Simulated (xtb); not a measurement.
# CHAlClNO: geometry relaxation (part 1 of 2)

The run: geometry relaxation of CHAlClNO, SMILES N=[C]1[O][Al]1[Cl]. Method and program: GFN2-xTB (xtb 6.7.1 later snapshot).

The geometry comes from this level: GFN2-xTB.

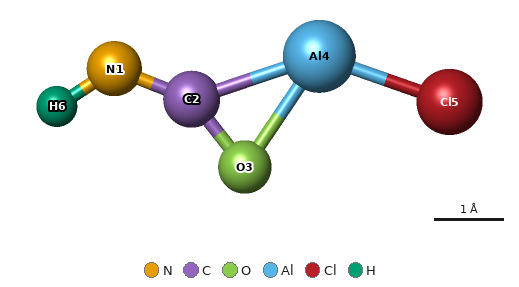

Figure 1. The structure as given in the input (ball-and-stick view, seen at a tilt; atoms are numbered from 1 in the order of the input). Sticks mark near contacts. Bond lengths as drawn: Al–C 1.98 Å, Al–Cl 2.02 Å, Al–O 1.96 Å, C–N 1.22 Å, C–O 1.26 Å and H–N 1.01 Å.

## Input (geom.xyz)
```
6
start
N      0.72775    -0.12754     1.58686
C      0.18976    -0.16990     0.49180
O     -0.41332    -0.82817    -0.40149
Al    -0.22543     1.01432    -1.03512
Cl    -1.09844     1.02064    -2.86138
H      0.81968    -0.90935     2.21933
```

Command:
```bash
xtb geom.xyz -c 0 --ohess tight --gfn 2 > run.log 2> xtb.err
```

## What the program printed
```
* xtb version 6.7.1
   ID    Z sym.   atoms
    1    7 N      1
    2    6 C      2
    3    8 O      3
    4   13 Al     4
    5   17 Cl     5
    6    1 H      6

           -------------------------------------------------
          |                Calculation Setup                |
           -------------------------------------------------

          program call               : xtb geom.xyz -c 0 --ohess tight --gfn 2
          coordinate file            : geom.xyz
          omp threads                :                     1

           -------------------------------------------------
          |                 G F N 2 - x T B                 |
           -------------------------------------------------

      * Hamiltonian:
        H0-scaling (s, p, d)           1.850000    2.230000    2.230000
        zeta-weighting                 0.500000
      * Dispersion:
        s8                             2.700000
        a1                             0.520000
        a2                             5.000000
        s9                             5.000000
      * Repulsion:
        kExp                           1.500000    1.000000
        rExp                           1.000000
      * Coulomb:
        alpha                          2.000000
        third order                    shell-resolved
        anisotropic                    true
        a3                             3.000000
        a5                             4.000000
        cn-shift                       1.200000
        cn-exp                         4.000000
        max-rad                        5.000000

          ...................................................
          :                      SETUP                      :
          :.................................................:
          :  # basis functions                  33          :
          :  # atomic orbitals                  31          :
          :  # shells                           13          :
          :  # electrons                        26          :
          :  max. iterations                   250          :
          :  Hamiltonian                  GFN2-xTB          :
          :  restarted?                      false          :
          :  GBSA solvation                  false          :
          :  PC potential                    false          :
          :  electronic temp.          300.0000000     K    :
          :  accuracy                    1.0000000          :
          :  -> integral cutoff          0.2500000E+02      :
          :  -> integral neglect         0.1000000E-07      :
          :  -> SCF convergence          0.1000000E-05 Eh   :
          :  -> wf. convergence          0.1000000E-03 e    :
          :  Broyden damping             0.4000000          :
          :  net charge                          0          :
          :  unpaired electrons                  0          :
          ...................................................

 iter      E             dE          RMSdq      gap      omega  full diag
   1    -15.3411080 -0.153411E+02  0.130E+01    1.90       0.0  T
   2    -15.2933263  0.477816E-01  0.123E+01    1.91       1.0  T
   3    -15.3786975 -0.853712E-01  0.565E+00    1.98       1.0  T
   4    -15.3879870 -0.928953E-02  0.294E+00    1.83       1.0  T
   5    -15.4030689 -0.150819E-01  0.177E+00    1.87       1.0  T
   6    -15.4051058 -0.203684E-02  0.121E+00    1.80       1.0  T
   7    -15.4061209 -0.101511E-02  0.342E-01    1.81       1.0  T
   8    -15.4064055 -0.284571E-03  0.155E-01    1.82       1.0  T
   9    -15.4064041  0.137031E-05  0.113E-01    1.82       1.0  T
  10    -15.4064237 -0.195723E-04  0.653E-02    1.82       1.0  T
  11    -15.4064248 -0.111632E-05  0.383E-02    1.82       1.1  T
  12    -15.4064284 -0.365747E-05  0.762E-03    1.82       5.4  T
  13    -15.4064283  0.113739E-06  0.806E-03    1.82       5.1  T
  14    -15.4064285 -0.135107E-06  0.107E-03    1.82      38.3  T
  15    -15.4064285 -0.126646E-08  0.113E-03    1.82      36.3  T
  16    -15.4064285 -0.307377E-09  0.567E-04    1.82      72.0  T
  17    -15.4064285 -0.307304E-09  0.429E-04    1.82      95.1  T

   *** convergence criteria satisfied after 17 iterations ***

         #    Occupation            Energy/Eh            Energy/eV
      -------------------------------------------------------------
         1        2.0000           -1.0550246             -28.7087
       ...           ...                  ...                  ...
         7        2.0000           -0.5418064             -14.7433
         8        2.0000           -0.4755222             -12.9396
         9        2.0000           -0.4564727             -12.4213
        10        2.0000           -0.4552838             -12.3889
        11        2.0000           -0.4437906             -12.0762
        12        2.0000           -0.4357868             -11.8584
        13        2.0000           -0.3575984              -9.7307 (HOMO)
        14                         -0.2907020              -7.9104 (LUMO)
        15                         -0.2375125              -6.4630
        16                         -0.1843507              -5.0164
        17                         -0.1736073              -4.7241
        18                         -0.0898808              -2.4458
       ...                                ...                  ...
        31                          1.0428254              28.3767
      -------------------------------------------------------------
                  HL-Gap            0.0668964 Eh            1.8203 eV
             Fermi-level           -0.3241502 Eh           -8.8206 eV

 SCC (total)                   0 d,  0 h,  0 min,  0.005 sec
 SCC setup                      ...        0 min,  0.000 sec (  1.071%)
 Dispersion                     ...        0 min,  0.000 sec (  0.426%)
 classical contributions        ...        0 min,  0.000 sec (  0.080%)
 integral evaluation            ...        0 min,  0.001 sec ( 12.422%)
 iterations                     ...        0 min,  0.003 sec ( 65.844%)
 molecular gradient             ...        0 min,  0.001 sec ( 18.804%)
 printout                       ...        0 min,  0.000 sec (  1.187%)

         :::::::::::::::::::::::::::::::::::::::::::::::::::::
         ::                     SUMMARY                     ::
         :::::::::::::::::::::::::::::::::::::::::::::::::::::
         :: total energy             -15.279311394660 Eh    ::
         :: gradient norm              0.000312110089 Eh/a0 ::
         :: HOMO-LUMO gap              1.820344022859 eV    ::
         ::.................................................::
         :: SCC energy               -15.406430861945 Eh    ::
         :: -> isotropic ES            0.048188953176 Eh    ::
         :: -> anisotropic ES          0.000466411500 Eh    ::
         :: -> anisotropic XC         -0.000233273874 Eh    ::
         :: -> dispersion             -0.003377921599 Eh    ::
         :: repulsion energy           0.127119467286 Eh    ::
         :: add. restraining           0.000000000000 Eh    ::
         :: total charge              -0.000000000000 e     ::
         :::::::::::::::::::::::::::::::::::::::::::::::::::::

      -----------------------------------------------------------
     |                   =====================                   |
     |                        A N C O P T                        |
     |                   =====================                   |
     |               Approximate Normal Coordinate               |
     |                Rational Function Optimizer                |
      -----------------------------------------------------------

          ...................................................
          :                      SETUP                      :
          :.................................................:
          :   optimization level             tight          :
          :   max. optcycles                   200          :
          :   ANC micro-cycles                  20          :
          :   degrees of freedom                12          :
          :.................................................:
          :   RF solver                   davidson          :
          :   write xtbopt.log                true          :
          :   linear?                        false          :
          :   energy convergence         0.1000000E-05 Eh   :
          :   grad. convergence          0.8000000E-03 Eh/α :
          :   maximum RF displ.          1.0000000          :
          :   Hlow (freq-cutoff)         0.1000000E-01      :
          :   Hmax (freq-cutoff)         5.0000000          :
          :   S6 in model hess.         20.0000000          :
          ...................................................

generating ANC from exact Hessian ...
Using Lindh-Hessian (1995)
 Shifting diagonal of input Hessian by    8.1093997153818993E-003
 Lowest  eigenvalues of input Hessian
    0.000000    0.000000    0.000000    0.000000    0.000000    0.000000
    0.010000    0.016259    0.017650    0.030490    0.084550    0.162613
    0.361813    0.613641    0.867630    0.901540    1.545569    2.645880
 Highest eigenvalues
    0.361813    0.613641    0.867630    0.901540    1.545569    2.645880

........................................................................
.............................. CYCLE    1 ..............................
........................................................................

 iter      E             dE          RMSdq      gap      omega  full diag
   1    -15.4064285 -0.154064E+02  0.181E-04    1.82       0.0  T
   2    -15.4064285  0.312532E-10  0.167E-04    1.82     243.9  T
   3    -15.4064285 -0.502762E-10  0.745E-05    1.82     547.9  T
     SCC iter.                  ...        0 min,  0.001 sec
     gradient                   ...        0 min,  0.001 sec
 * total energy  :   -15.2793114 Eh     change       -0.8020429E-10 Eh
   gradient norm :     0.0003116 Eh/α   predicted     0.0000000E+00 (-100.00%)
   displ. norm   :     0.0192309 α      lambda       -0.2905350E-05
   maximum displ.:     0.0175908 α      in ANC's #2, #4, #1, ...

   *** GEOMETRY OPTIMIZATION CONVERGED AFTER 1 ITERATIONS ***

------------------------------------------------------------------------
 total energy gain   :        -0.0000000 Eh       -0.0000 kcal/mol
 total RMSD          :         0.0000001 a0        0.0000 Å
 total power (kW/mol):        -0.0000002 (step)   -0.0001 (real)
------------------------------------------------------------------------

 ANCopt (total)                0 d,  0 h,  0 min,  0.002 sec
 optimizer setup                ...        0 min,  0.000 sec (  2.096%)
 model hessian                  ...        0 min,  0.000 sec (  2.287%)
 ANC generation                 ...        0 min,  0.000 sec (  1.743%)
 coordinate transformation      ...        0 min,  0.000 sec (  0.305%)
 single point calculation       ...        0 min,  0.002 sec ( 86.213%)
 optimization log               ...        0 min,  0.000 sec (  2.103%)
 hessian update                 ...        0 min,  0.000 sec (  0.026%)
 rational function              ...        0 min,  0.000 sec (  3.508%)

================
 final structure:
================
6
 xtb: 6.7.1
N            0.72775000000000       -0.12754000000000        1.58686000000000
C            0.18976000000000       -0.16990000000000        0.49180000000000
O           -0.41332000000000       -0.82817000000000       -0.40149000000000
Al          -0.22543000000000        1.01432000000000       -1.03512000000000
Cl          -1.09844000000000        1.02064000000000       -2.86138000000000
H            0.81968000000000       -0.90935000000000        2.21933000000000

 Bond Distances (Angstroems)
 ---------------------------
N1-C2=1.2208         N1-H6=1.0098         C2-N1=1.2208         C2-O3=1.2629         C2-Al4=1.9764        O3-C2=1.2629
O3-Al4=1.9574        Al4-C2=1.9764        Al4-O3=1.9574        Al4-Cl5=2.0242       Cl5-Al4=2.0242       H6-N1=1.0098
 N  H  Rav=1.0098 sigma=0.0000  Rmin=1.0098  Rmax=1.0098     1
 N  C  Rav=1.2208 sigma=0.0000  Rmin=1.2208  Rmax=1.2208     1
 O  C  Rav=1.2629 sigma=0.0000  Rmin=1.2629  Rmax=1.2629     1
 Al C  Rav=1.9764 sigma=0.0000  Rmin=1.9764  Rmax=1.9764     1
 Al O  Rav=1.9574 sigma=0.0000  Rmin=1.9574  Rmax=1.9574     1
 Cl Al Rav=2.0242 sigma=0.0000  Rmin=2.0242  Rmax=2.0242     1

 selected bond angles (degree)
 --------------------
H6-N1-C2=125.10                O3-C2-N1=149.65                Al4-C2-N1=139.89               Al4-C2-O3= 70.46
Al4-O3-C2= 72.09               O3-Al4-C2= 37.45               Cl5-Al4-C2=142.14              Cl5-Al4-O3=104.69

 selected dihedral angles (degree)
 ---------------------------------
O3-C2-N1-H6=359.60            Al4-C2-N1-H6=179.90           Al4-O3-C2-N1=180.21           O3-Al4-C2-N1=179.84
Cl5-Al4-C2-N1=179.86          Cl5-Al4-C2-O3=  0.00          Cl5-Al4-O3-C2=180.01
           -------------------------------------------------
          |                Final Singlepoint                |
           -------------------------------------------------

          ...................................................
          :                      SETUP                      :
          :.................................................:
          :  # basis functions                  33          :
          :  # atomic orbitals                  31          :
          :  # shells                           13          :
          :  # electrons                        26          :
          :  max. iterations                   250          :
          :  Hamiltonian                  GFN2-xTB          :
          :  restarted?                      false          :
          :  GBSA solvation                  false          :
          :  PC potential                    false          :
          :  electronic temp.          300.0000000     K    :
          :  accuracy                    1.0000000          :
          :  -> integral cutoff          0.2500000E+02      :
          :  -> integral neglect         0.1000000E-07      :
          :  -> SCF convergence          0.1000000E-05 Eh   :
          :  -> wf. convergence          0.1000000E-03 e    :
          :  Broyden damping             0.4000000          :
          :  net charge                          0          :
          :  unpaired electrons                  0          :
          ...................................................

 iter      E             dE          RMSdq      gap      omega  full diag
   1    -15.4064285 -0.154064E+02  0.420E-05    1.82       0.0  T
   2    -15.4064285  0.188471E-11  0.362E-05    1.82    1128.6  T
   3    -15.4064285 -0.333067E-11  0.239E-05    1.82    1711.6  T

   *** convergence criteria satisfied after 3 iterations ***
```

The xtb run behind this (6 atoms in its input) needed 0.13 s of wall time on one thread of Arm Neoverse V2. The host was shared with other jobs.
